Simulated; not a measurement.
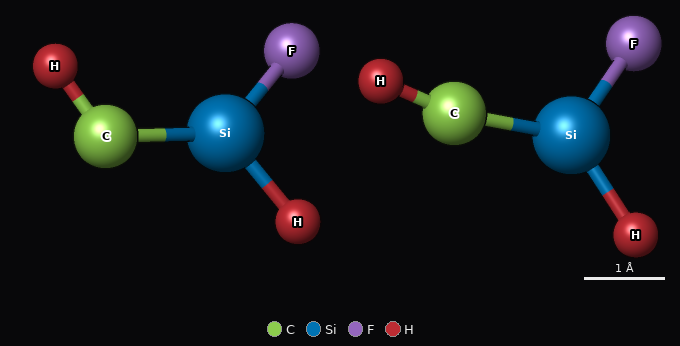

Two geometries of CH2FSi (multiplicity 2), drawn at one scale. One is the start of a relaxation, the other its converged end. The picture is a ball-and-stick view, seen at a tilt.

Computed with UKS LDA/6-31G. Settings: collinear spin; force threshold 0.015 eV/Å; at most 40 steps.

Question: Which one is relaxed?

Answer: The right one is the relaxed one. The run was meant to prepare an end point of a later path (torsion) calculation, from a guessed geometry; whether the relaxed structure still is that end point isn't judged here. Over 7 geometry steps the energy falls by 0.671 eV. The largest force component goes from 3.2 to 0.0028 eV/Å. The C atom moves most after the best rigid fit: 0.35 Å. Largest moves by element: C 0.35 Å, H 0.32 Å, F 0.11 Å, Si 0.09 Å. Near-neighbour distances that change, for instance: C–Si 1.760 → 1.689 Å, F–Si 1.631 → 1.694 Å, H–Si 1.444 → 1.496 Å, C–H 1.091 → 1.085 Å. Bond angles that change, for instance: Si–C–H 120.3° → 166.6°, C–Si–F 138.6° → 123.6°, F–Si–H 97.5° → 109.4°.

Limits of the set-up: the basis has no polarisation functions, which atoms past neon need.

Cost: the LDA/6-31G relaxation behind this (5 atoms in its input) needed 20 s on one thread of Intel Xeon at 2.5 GHz (Skylake/Cascade Lake), with a peak memory of 0.13 GiB. Command: `dft run input.yaml --threads 1 --pin off --max-ram 2048MiB --backend cpu --events-out ev --progress --plain --runs-dir out`. The host was shared with other jobs. The program was a development build.
